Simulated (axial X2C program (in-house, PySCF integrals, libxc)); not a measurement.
Relativistic diatomic calculation for RgF⁺

- system: RgF⁺. The reference is closed-shell RgF; the roots are the vertical energies to take an electron from it, which leaves states of RgF⁺. The distance is the PBE0 minimum at charge 0.
- method: EOM-IP-CCSD, two-component X2C with atomic mean-field Coulomb and Gaunt terms, Rg dyall-cv3z, F dyall-av3z (cores contracted) (axial X2C program (in-house, PySCF integrals, libxc))

Input:
```
{"zs": [111, 9], "q": 1, "bas": ["dyall-cv3z", "dyall-av3z"], "r0": 1.85, "eom": "ip", "rq": 0, "thr": -2.0, "nmax": 95, "grid": [1, 0.96, 1.045, 0.92, 1.09, 1.15]}
```

The line is the task of a batch: nuclear charges, charge, bases, a first guess of the distance and further settings. This report covers the levels named above. The log is that of the reference distance 1.9 Å.

Hardware: 1 thread of Arm Neoverse N1, 16 GiB of memory available, shared host.

Launched within a batch (the task file carries these settings):
```bash
python <driver script> task.json out
```

Log:
```
two-component X2C + atomic mean field  HF
basis functions 268  fitting functions 1215  grid points 5077
iter        total energy     max residual
   1     -46178.587971719     2.96e+01
   2     -46186.568846667     8.22e-02
   3     -46186.596002589     9.78e-02
   4     -46186.662029647     4.87e-03
   5     -46186.662675153     1.89e-03
   6     -46186.662861313     1.31e-03
   7     -46186.662936156     1.03e-03
   8     -46186.663024029     4.10e-04
   9     -46186.663056599     3.04e-04
  10     -46186.663062595     2.39e-04
  11     -46186.663066005     1.41e-04
  12     -46186.663066856     5.05e-05
  13     -46186.663066944     2.05e-05
  14     -46186.663066968     5.11e-06
  15     -46186.663066971     1.34e-06
  16     -46186.663066971     4.92e-07
converged
one-electron -62591.93946484  Coulomb 16890.49108888  exact exchange -703.08916523  xc functional 0.00000000  nuclear repulsion 278.23580722  atomic mean-field constant -60.36133300
correlated 18  virtual 312  natural virtual 90  E(MP2) -0.650323057  MP2 remainder -0.072747617
iter   CCSD correlation   residual
   1     -0.537075649   1.75e-01
   2     -0.552872960   9.29e-02
   3     -0.558553936   3.47e-02
   4     -0.559067189   1.56e-02
   5     -0.559127695   6.09e-03
   6     -0.559182714   2.76e-03
   7     -0.559196773   1.29e-03
   8     -0.559197676   6.37e-04
   9     -0.559208549   3.42e-04
  10     -0.559203148   1.90e-04
  11     -0.559203318   1.00e-04
  12     -0.559202377   6.14e-05
  13     -0.559202036   3.36e-05
  14     -0.559202677   1.66e-05
  15     -0.559202519   8.36e-06
  16     -0.559202523   3.72e-06
(T) -0.021812247369667134  T1 0.0334  D1 0.0891  max T2 0.066
EOM-IP-CCSD roots
2*Omega      energy/Eh   energy/eV  one-particle weight
    1       0.44942786     12.2296      0.958
    1       0.50115753     13.6372      0.939
    1       0.58097425     15.8091      0.895
    1       0.61380785     16.7026      0.009
    3       0.41892830     11.3996      0.940
    3       0.51866611     14.1136      0.928
    3       0.58339530     15.8750      0.884
    5       0.43197767     11.7547      0.940
```

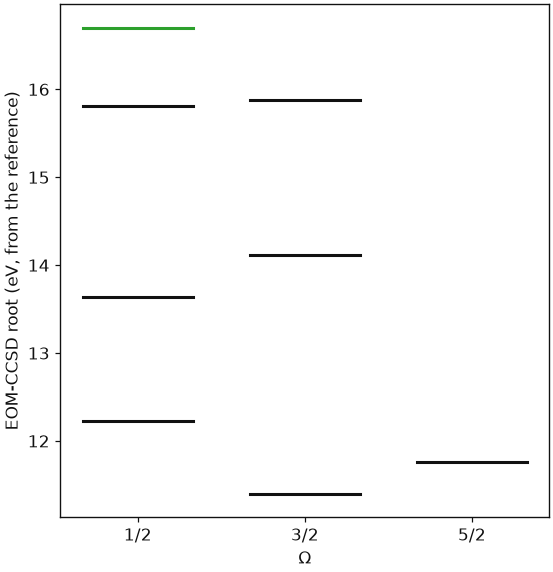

EOM-CCSD roots by Ω at 1.90 Å; roots whose one-particle weight is under 0.8 have the second colour. The lowest has Ω = 3/2 and lies at 11.400 eV, with one-particle weight 0.94. 1 of the 8 roots are less well described at this level.

Results in brief:

| quantity | value |
| --- | --- |
| outcome | converged |
| HF energy of the reference RgF | −46186.66307 hartree |
| MP2 energy of the reference RgF | −46187.31339 hartree |
| CCSD energy of the reference RgF (with the MP2 share of the virtual spinors left out of the coupled-cluster step) | −46187.29502 hartree |
| CCSD(T) energy of the reference RgF | −46187.31683 hartree |
| T1 diagnostic (spinor form; for a closed shell √2 times the usual value) | 0.033 |
| wall time | 30 s |
| peak memory | 1.2 GiB |
